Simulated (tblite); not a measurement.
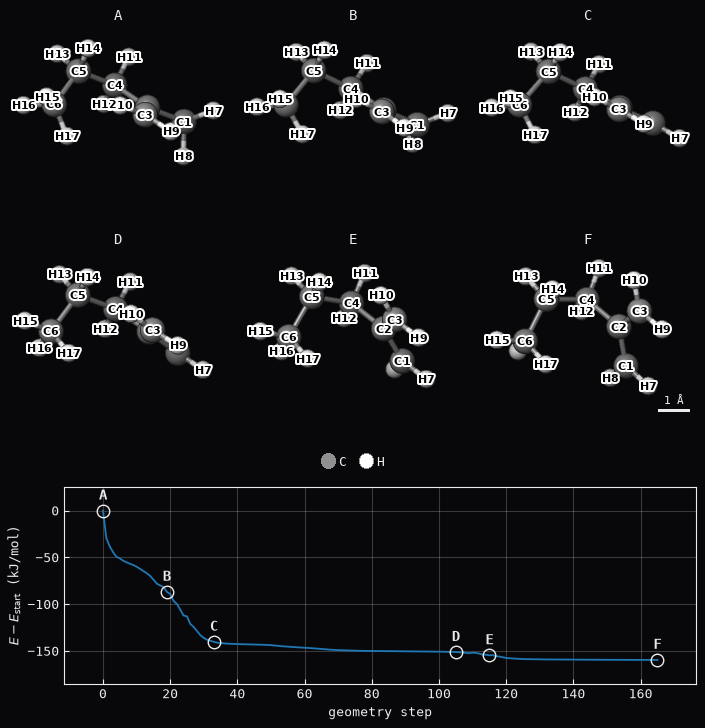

Frames of a relaxation of C6H11 (multiplicity 2), marked on the history of the run. The picture is a ball-and-stick view, seen from a free direction.

Theory: GFN2-xTB geometry optimisation, gas phase in tblite. 

### Describe the path.

The largest move after the best rigid fit is that of H10, 2.16 Å. By element the largest moves are H 2.16 Å, C 1.21 Å. Near-neighbour distances that change, for instance: C1–C2 1.493 → 1.376 Å, C2–C3 1.313 → 1.377 Å, C1–H7 1.126 → 1.076 Å, C4–C5 1.485 → 1.533 Å. Among the angles between lasting bonds that change: C2–C1–H8 106.9° → 121.6°, C2–C1–H7 109.8° → 121.1°, H7–C1–H8 109.7° → 117.3°. Groups turn about C2–C4 by about 75°, C5–C6 by about 50°. Over 165 geometry steps the energy falls by 159.5 kJ/mol. From step 0 to 19: H8 moves most (0.86 Å), energy −86.8 kJ/mol. From step 19 to 33: H7 moves most (0.85 Å), energy −53.4 kJ/mol. From step 33 to 105: H16 moves most (0.84 Å), energy −10.9 kJ/mol. From step 105 to 115: H atoms move most (0.71 Å), energy −3.46 kJ/mol. From step 115 to 165: H10 moves most (0.77 Å), energy −4.95 kJ/mol.

| step | E − E(0), kJ/mol |
| --- | --- |
| 0 | 0.00 |
| 1 | -29.50 |
| 2 | -38.20 |
| 3 | -44.36 |
| 4 | -49.32 |
| 5 | -51.05 |
| 6 | -53.43 |
| 7 | -55.23 |
| 8 | -56.73 |
| 9 | -58.07 |
| 10 | -59.89 |
| 18 | -81.58 |
| 26 | -121.09 |
| 34 | -141.04 |
| 43 | -142.86 |
| 51 | -144.03 |
| 59 | -146.25 |
| 67 | -148.52 |
| 75 | -149.60 |
| 83 | -150.05 |
| 92 | -150.32 |
| 100 | -150.65 |
| 108 | -151.95 |
| 116 | -154.40 |
| 124 | -158.37 |
| 132 | -158.99 |
| 141 | -159.29 |
| 149 | -159.36 |
| 157 | -159.45 |
| 165 | -159.53 |

Cost: the GFN2-xTB geometry optimisation behind this (17 atoms in its input) took 0.86 s of wall time on one thread of Intel Xeon at 2.6 GHz, with a peak memory of 0.18 GiB. The host was shared with other jobs, which can slow a run.
